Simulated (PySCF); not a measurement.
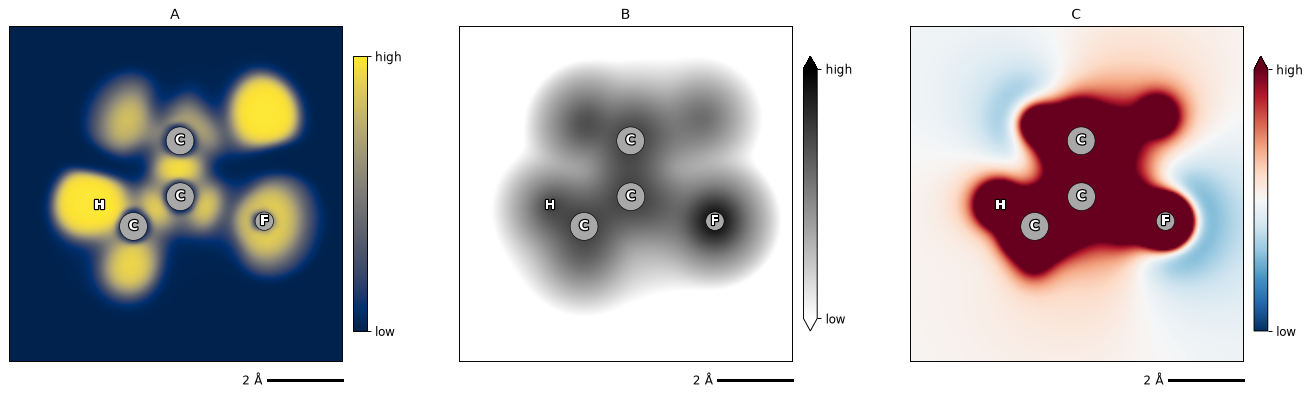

C$_{7}$H$_{10}$F$_{2}$O: 3 fields on the plane of atoms C4, C3 and H16, with unlabelled colour scales. Grey discs cover the atomic cores.

Geometry: GFN2-xTB.

Level of theory: PBE0/pcSseg-1, SCF density, gas phase, non-relativistic (PySCF 2.14.0).

Match the panels to the quantities (electron density, electron localisation function and electrostatic potential).

Panel A: electron localisation function. Panel B: electron density. Panel C: electrostatic potential (strongly positive close to the atoms, with negative regions outside electron-rich atoms). From the grid: C–C (1.50 Å): ρ is about 1.6 e/Å³ halfway; the ELF peaks at about 0.85 between the atoms (a shared electron pair). C–H (1.08 Å): ρ at the midpoint is about 2 e/Å³; the ELF climbs to about 1 towards the hydrogen, as it does in any bond to H: a covalent bond by its length.

The PBE0/pcSseg-1 NMR shielding run behind this (20 atoms in its input) took 3.5 min of wall time on one thread of Intel Xeon at 2.5 GHz, with a peak memory of 0.98 GiB. The host was shared with other jobs, which can slow a run.
